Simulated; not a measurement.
System: Np⁸⁷⁺ (Z = 93, 6 electrons), configuration [He] 2s2 2p2 (high spin). The calculation used the in-house radial solver at this level: scalar-relativistic Kohn-Sham, BLYP, spin-polarised, spherical densities, point nucleus.

Wanted: the radial probability densities P² of 2p up, 1s up and 2s up.

1s up: outer maximum at 0.00794 bohr, ⟨r⟩ = 0.0134 bohr, 0 nodes, eigenvalue −130.5 keV; 2p up: outer maximum at 0.0396 bohr, ⟨r⟩ = 0.0507 bohr, 0 nodes, eigenvalue −28.63 keV; 2s up: outer maximum at 0.0466 bohr, ⟨r⟩ = 0.0548 bohr, 1 node, eigenvalue −32.39 keV.

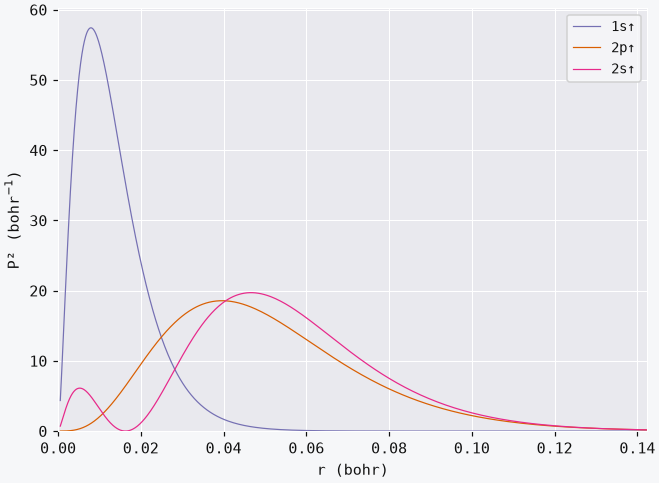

Cost: the run behind this needed 0.14 s of wall time on one thread (processor not recorded).
